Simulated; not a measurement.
# C4H10FGa: what the fields show

Input file:

```
crystal:
  periodic: [false, false, false]
  atoms:
    - {symbol: C, position_ang: [-1.300378, 2.140426, -1.567080]}
    - {symbol: C, position_ang: [-1.538207, 1.036985, -0.542410]}
    - {symbol: Ga, position_ang: [0.071459, 0.019951, -0.050193]}
    - {symbol: F, position_ang: [1.466388, 0.419384, -1.078627]}
    - {symbol: C, position_ang: [0.506113, -1.332627, 1.309602]}
    - {symbol: C, position_ang: [1.876660, -1.979295, 1.142670]}
    - {symbol: H, position_ang: [-0.864041, 1.747353, -2.487264]}
    - {symbol: H, position_ang: [-2.232698, 2.648919, -1.830154]}
    - {symbol: H, position_ang: [-0.608057, 2.896828, -1.191250]}
    - {symbol: H, position_ang: [-1.976867, 1.438891, 0.377472]}
    - {symbol: H, position_ang: [-2.270834, 0.311165, -0.914984]}
    - {symbol: H, position_ang: [-0.290109, -2.085018, 1.303081]}
    - {symbol: H, position_ang: [0.425054, -0.839084, 2.285444]}
    - {symbol: H, position_ang: [2.675543, -1.235374, 1.148519]}
    - {symbol: H, position_ang: [2.080856, -2.695160, 1.944429]}
    - {symbol: H, position_ang: [1.956222, -2.515841, 0.194744]}
basis:
  gaussian: {orbitals: def2-TZVPP}
hamiltonian: {xc: pbe0, dispersion: d4}
output: {orbitals: {seedname: orbitals}}
```

Run with:

```sh
dft run in.yaml --threads 4 --pin off --events-out ev --progress --plain --max-ram 11315MiB
```

Geometry: PBE0-D4/def2-TZVP.

These are results of RKS PBE0-D4/def2-TZVPP, not measurements.

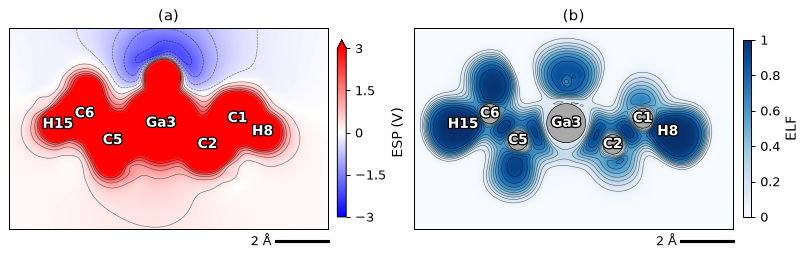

Figure 1. (a) molecular electrostatic potential; (b) ELF on the plane of atoms C2, C1 and H8. Grey discs cover the atomic cores in the ELF map.

Describe what can be read from this map.

Answer. The section cuts through C, Ga and H sites. C–C (1.52 Å): the ELF peaks at about 0.95 between the atoms: localised, covalent bonding. C–Ga (1.97 Å): the ELF peaks at about 0.90 in the valence shell of C, 0.7 Å from its nucleus, and is about 0.60 at the midpoint. C–H (1.09 Å): the ELF climbs to about 1 towards the hydrogen, as it does in any bond to H; a covalent bond by its length. The ELF also peaks beside F4, away from the bonds: lone-pair regions. In this plane, outside the dense part of the molecule, the potential is most negative (−2.3 V) near F4, which lies off the plane.

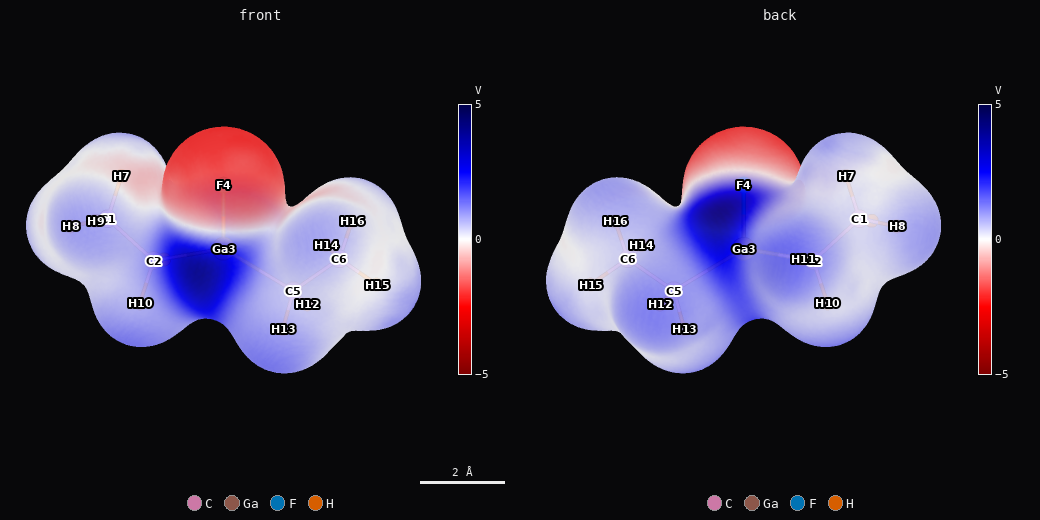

Figure 2. The molecular electrostatic potential painted on the density surface at 0.004 e/bohr³, seen from the front and from behind; red is negative and blue positive.

Which sites attract a positive test charge, and which a negative one?

Answer. A positive charge is drawn to the negative regions and a negative charge to the positive ones. The most negative region (about −2.0 V) lies over F4, the most positive (about +3.9 V) over Ga3.

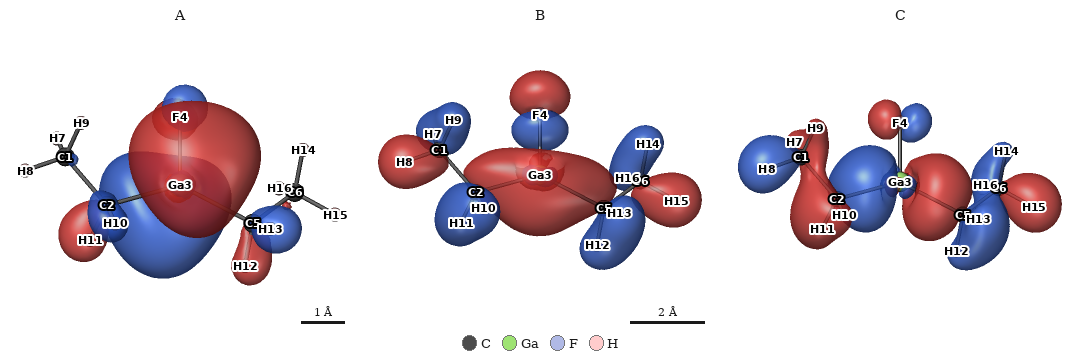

Figure 3. Three frontier orbitals at ±0.08 Å⁻³ᐟ² (blue and red are the two phases), in no order.

Order the three orbitals by energy and name them.

Answer. B is the HOMO−1 (−8.90 eV). By Hirshfeld shares it lies mainly on Ga3 (about 20 %), F4 (about 20 %), C2 (about 15 %) and C5 (about 15 %). C is the HOMO (−7.36 eV). Its weight (Hirshfeld) is mainly on C2 (about 25 %), C5 (about 25 %) and Ga3 (about 20 %). A is the LUMO (−0.57 eV). It lies mainly on Ga3 (about 70 %), C2 (about 5 %) and C5 (about 5 %).

What is the HOMO–LUMO gap?

Answer. 6.79 eV between the orbital energies.

Timing: the PBE0-D4/def2-TZVPP single point behind this (16 atoms in its input) took 7.5 s of wall time on 4 threads of Arm Neoverse V2. The host was shared, and the program was a development build.
